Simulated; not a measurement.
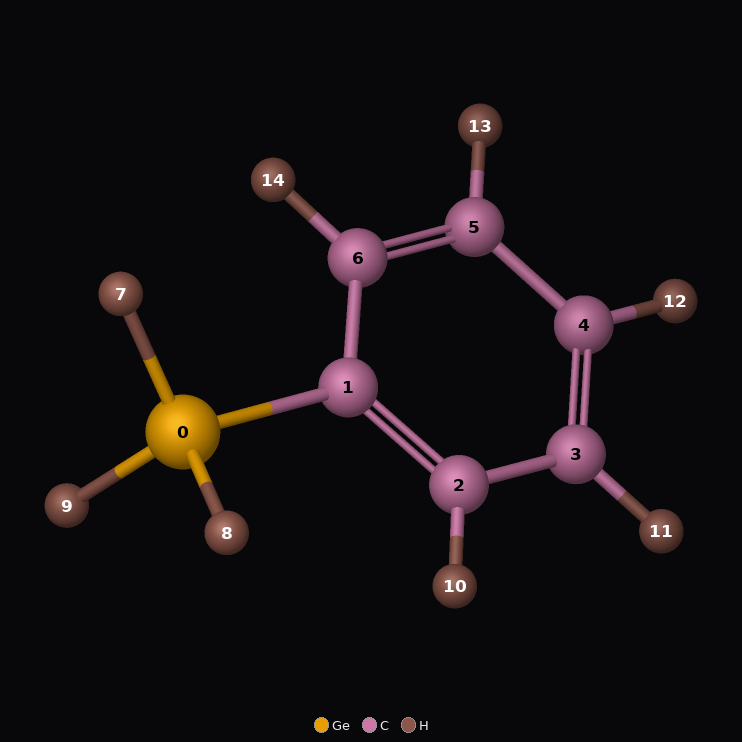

The structure as it stands in the input. Atoms are numbered from 0, in the order of the input.

The calculation was set up as follows.

```yaml
crystal:
  periodic: [false, false, false]
  atoms:
    - {symbol: Ge, position_ang: [-0.715539, 0.487074, 2.364832]}
    - {symbol: C, position_ang: [-0.155050, 0.116439, 0.539329]}
    - {symbol: C, position_ang: [0.812819, -0.850266, 0.274723]}
    - {symbol: C, position_ang: [1.198559, -1.130812, -1.027851]}
    - {symbol: C, position_ang: [0.620685, -0.444880, -2.085611]}
    - {symbol: C, position_ang: [-0.341559, 0.522267, -1.836475]}
    - {symbol: C, position_ang: [-0.724871, 0.800196, -0.532648]}
    - {symbol: H, position_ang: [-1.154544, 1.956319, 2.481354]}
    - {symbol: H, position_ang: [0.451711, 0.212847, 3.327780]}
    - {symbol: H, position_ang: [-1.900801, -0.409741, 2.766190]}
    - {symbol: H, position_ang: [1.278471, -1.391656, 1.092309]}
    - {symbol: H, position_ang: [1.954215, -1.885004, -1.217125]}
    - {symbol: H, position_ang: [0.922685, -0.661671, -3.103980]}
    - {symbol: H, position_ang: [-0.793425, 1.064182, -2.659757]}
    - {symbol: H, position_ang: [-1.475155, 1.564004, -0.353570]}
basis:
  gaussian: {orbitals: "6-31G*"}
hamiltonian: {xc: {name: revPBE}}
md: {timestep: 0.5 fs, n_steps: 30, ensemble: nvt_nose_hoover, temperature: 500, initial_velocities: maxwell_boltzmann, seed: 59}
```

It was started with:

```sh
dft run in.yaml --threads 2 --pin off --events-out ev --progress --plain --max-ram 32768MiB --backend cpu
```

Result (its end):

```
mean field -62856.10188060 eV, -2309.9191387160 hartree, gradient 1.5e-5 eV, S^2 0.000000; 0 other end points of the search recorded, 0 dependent functions left out
the calculation of the forces begins
reference -62856.10193090 eV, -2309.9191405644 hartree; 38, 38 occupied and 103, 103 virtual orbitals, 1693 factors
1693 factors; their error is unknown
mean field -62856.10188060 eV, -2309.9191387160 hartree, gradient 1.5e-5 eV, S^2 0.000000; 1 other end points of the search recorded, 0 dependent functions left out
the calculation of the forces begins
reference -62856.10193090 eV, -2309.9191405644 hartree; 38, 38 occupied and 103, 103 virtual orbitals, 1693 factors
md step    30: t =    15.00 fs  T =   287.3 K  F+E_penalty+E_count = -62856.10188060 eV  E_kin = 0.482806 eV  conserved = -62855.62246698 eV  (55 SCF iters)
Total energy: -62856.10193090 eV, -2309.9191405644 hartree
Atom 0 at    -0.701194     0.473218     2.368943 Å, force     0.073301     0.317031     0.509389 eV/Å
Atom 1 at    -0.200277     0.208321     0.529379 Å, force     1.026172    -1.667363     0.314329 eV/Å
Atom 2 at     0.817749    -0.797814     0.322378 Å, force    -0.530937     0.543741    -1.625280 eV/Å
Atom 3 at     1.232315    -1.154636    -1.000039 Å, force    -0.442738    -0.390132     0.060151 eV/Å
Atom 4 at     0.639982    -0.533606    -2.113258 Å, force    -1.101315     2.592955    -0.241337 eV/Å
Atom 5 at    -0.319732     0.565822    -1.860303 Å, force     0.268649    -1.104191    -0.759286 eV/Å
Atom 6 at    -0.840536     0.817761    -0.557892 Å, force     1.091729     0.422623    -1.299182 eV/Å
Atom 7 at    -1.060833     1.958487     2.635385 Å, force     0.211502     0.150225     0.131880 eV/Å
Atom 8 at     0.417608    -0.111408     3.305439 Å, force    -0.191626     0.247766    -0.129049 eV/Å
Atom 9 at    -2.001153    -0.261840     2.638536 Å, force    -0.583776    -0.457630     0.225155 eV/Å
Atom 10 at     1.273692    -1.378351     1.118192 Å, force     0.028649     0.195294     0.561872 eV/Å
Atom 11 at     1.950131    -1.987151    -1.159338 Å, force    -0.194868     0.399855     0.182667 eV/Å
Atom 12 at     0.924136    -0.670255    -3.198781 Å, force    -0.029148    -0.239590     1.175020 eV/Å
Atom 13 at    -0.679421     1.190625    -2.734735 Å, force     0.199147    -0.792459     0.796448 eV/Å
Atom 14 at    -1.608493     1.600516    -0.434269 Å, force     0.175261    -0.218124     0.097221 eV/Å
Dipole moment:     0.072416    -0.030540    -0.172961 e Å
```

The run converged.

The run behind this (15 atoms in its input) needed 1.7 min on 2 threads of AMD EPYC 7R13. The host was shared, and the program was a development build.
